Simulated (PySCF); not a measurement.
SH$_{2}$: frequency calculation

- system: SH$_{2}$, multiplicity 3
- method: UKS-based B3LYP, S def2-TZVP, H def2-TZVP; non-relativistic Hamiltonian; density fitting (PySCF 2.14.0)

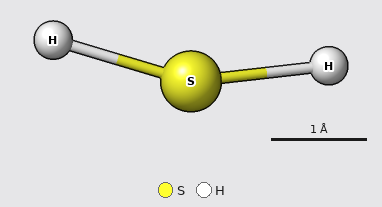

Figure 1. The input geometry (ball-and-stick view, seen at a tilt). Bond lengths as drawn: H–S 1.53 Å.

Summary:

| quantity | value |
| --- | --- |
| outcome | converged |
| total energy | −399.270741 hartree |
| ⟨S²⟩ | 2.010 |
| zero-point energy | 0.005540 hartree |
| dipole moment | 0.20 D |
| wavenumbers, lowest and highest | 407i and 1782 cm⁻¹ |
| hardware | 2 threads of Arm Neoverse V2, 24 GiB of memory available, shared host |
| wall time | 6.5 s (CPU time 11 s) |
| peak memory | 0.55 GiB |

The input:
```python
from pyscf import gto, scf, dft
mol = gto.M(atom='''
S      0.008565     0.017347    -0.000000
H     -0.133486    -0.270351     1.497586
H     -0.133486    -0.270351    -1.497586''',
    basis={'S': 'def2-TZVP', 'H': 'def2-TZVP'},
    charge=0, spin=2)
mf = dft.UKS(mol, xc='B3LYP')
mf.grids.atom_grid = (75, 302)
aux = {'S': 'def2-universal-JKFIT', 'H': 'def2-universal-JKFIT'}
mf = mf.density_fit(auxbasis=aux)
mf.conv_tol = 1e-09
mf.diis_space = 10
mf.max_cycle = 60
mf.verbose = 4
mf.kernel()
```

The script is an equivalent of the set-up of the self-consistent field. The run itself was carried out by a driver, which started from the orbitals of the step before it where there was one and computed the further properties.

Launch command:
```bash
OMP_NUM_THREADS=2 python axn.py task.json out
```

The program's output:
```
init E= -399.270741204675
  alpha nocc = 10  HOMO = -0.211326063354502  LUMO = 0.0565425091296881
  beta  nocc = 8  HOMO = -0.286672518109945  LUMO = -0.188234069157186
  HOMO = -0.211326063355  LUMO = -0.188234069157  gap/eV = 0.62837
cycle= 1 E= -399.270741204679  delta_E= -3.64e-12  |g|= 1.69e-06  |ddm|= 4.49e-06
  alpha nocc = 10  HOMO = -0.211326330878219  LUMO = 0.0565422363125982
  beta  nocc = 8  HOMO = -0.286673336083346  LUMO = -0.188234931786209
  HOMO = -0.211326330878  LUMO = -0.188234931786  gap/eV = 0.62835
Extra cycle  E= -399.270741204678  delta_E= 5.68e-13  |g|= 1.49e-06  |ddm|= 4.02e-06
converged SCF energy = -399.270741204678  <S^2> = 2.0100349  2S+1 = 3.0066825
```

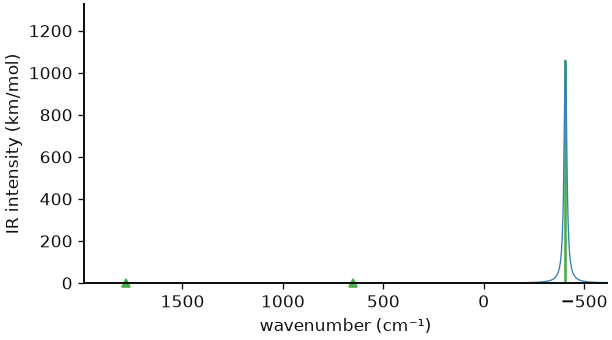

Figure 2. Harmonic infrared spectrum, unscaled: sticks (degenerate modes added up, dark ones marked on the axis) with a Lorentzian envelope of 16 cm⁻¹ full width, scaled to the tallest stick; imaginary modes are drawn at negative wavenumbers. 3 modes from 407i to 1782 cm⁻¹, 1 imaginary beyond 8i (407i cm⁻¹): a first-order saddle point, if the geometry is stationary. The strongest line is at 407i cm⁻¹ (1060 km/mol). All modes, in cm⁻¹ (km/mol): 407i (1060), 650 (0.2), 1782 (3.0).
